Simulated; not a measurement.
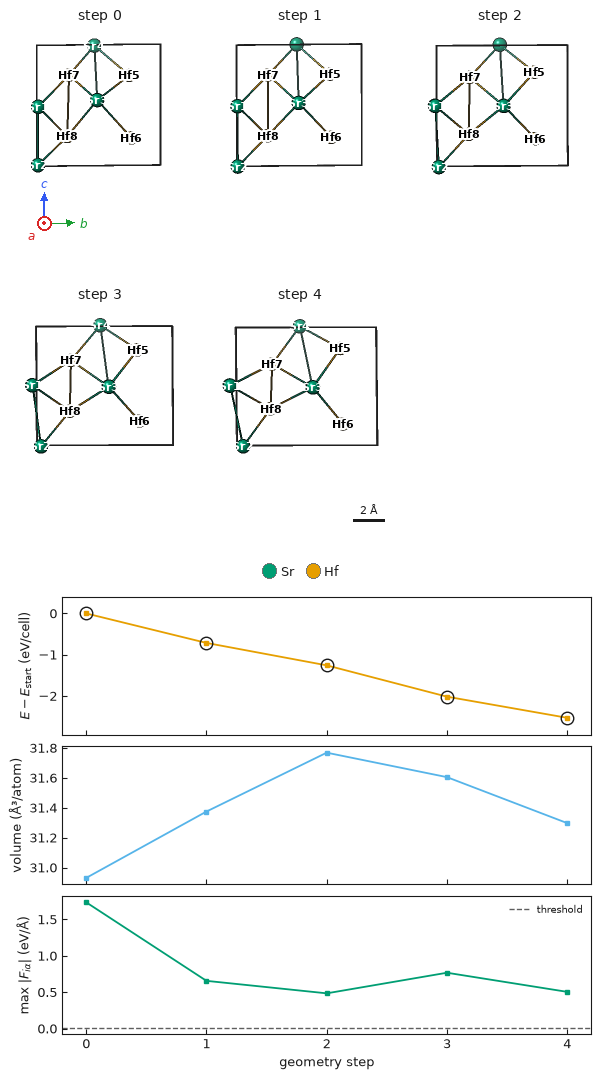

Frames of a relaxation of crystalline SrHf (built on the caesium chloride_221 type) (coarse preliminary run), marked on the history of the run. A ball-and-stick model of the cell of the calculation, seen along the a axis.

Computed with DFT PBE, scalar-relativistic, plane waves, PAW. Settings: plane-wave cutoff 420 eV; k-point mesh 6 × 4 × 4; occupations gaussian; smearing width 0.1 eV; no spin polarisation; cell and atoms relaxed; force threshold 0.015 eV/Å; at most 120 steps.

Q: Describe the path.

A: The run was cut off at its time limit before the relaxation converged, so the last structure is only a point on the way. The atom that moves furthest relative to the cell is Sr3 (0.64 Å along [0 1 −1]). Largest moves by element: Sr 0.64 Å, Hf 0.60 Å. The drawn cell changes as follows: a 3.913 → 3.579 Å (−8.5 %), b 8.052 → 9.123 Å (+13.3 %), c 7.857 → 7.668 Å (−2.4 %), α 89.4° → 90.6°, β 89.6° → 90.0°, γ 91.2° → 89.9°; the volume changes by +1.2 %. Some distances before and after: Hf7–Hf8 3.992 → 2.907 Å, Hf5–Hf6 3.805 → 2.763 Å, Sr3–Sr4 4.319 → 3.789 Å, Sr1–Sr3 4.228 → 3.739 Å. The space group stays P1 (No. 1). Over 4 geometry steps the energy falls by 2.529 eV per cell of the calculation. The largest force component goes from 1.7 to 0.51 eV/Å. The pressure goes from 1.83 to 1.20 GPa. Cost: 14 min on 1 thread of Arm Neoverse V2 (shared host), peak memory 1 GiB. From step 0 to 1: Sr3 moves most (0.20 Å), volume +1.4 %, energy −0.714 eV per cell of the calculation. From step 1 to 2: Sr3 moves most (0.21 Å), volume +1.3 %, energy −0.543 eV per cell of the calculation. From step 2 to 3: Hf5 moves most (0.19 Å), volume −0.5 %, energy −0.759 eV per cell of the calculation. From step 3 to 4: Hf7 moves most (0.19 Å), volume −1.0 %, energy −0.512 eV per cell of the calculation.
